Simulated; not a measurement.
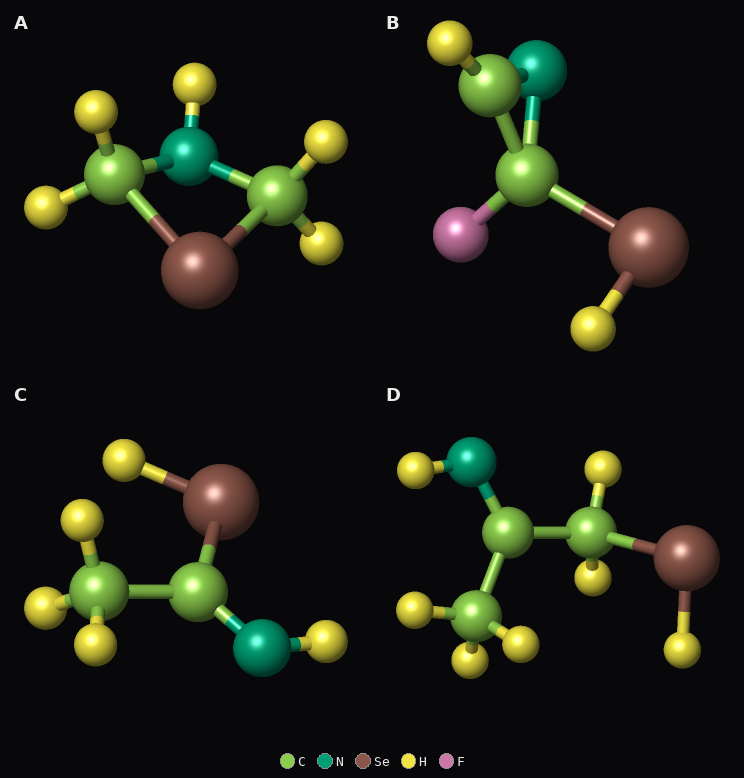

Simulated data, not a measurement (program: the program).

```xyz
9
charge 0, multiplicity 1
C     0.4131    0.7910   -0.5476
C     0.0460   -0.5434    0.0112
N     0.5358   -1.6074   -0.4475
Se   -1.2223   -0.5351    1.4778
H     0.8578    1.4209    0.2263
H    -0.4734    1.3055   -0.9257
H     1.1271    0.6503   -1.3586
H     0.2042   -2.4486    0.0203
H    -1.3999    0.9205    1.5269
```

**Which panel shows the molecule in this file?**

C. The file holds C2H5NSe, `[H]/N=C(/C)[SeH]`.

Timing: 4 timed runs behind this (inputs of 7 to 12 atoms) needed 3.8 to 31 s of wall time each, on 4 threads of Arm Neoverse V1 or Arm Neoverse V2. The hosts were shared, so the times are rough. The program was a development build.
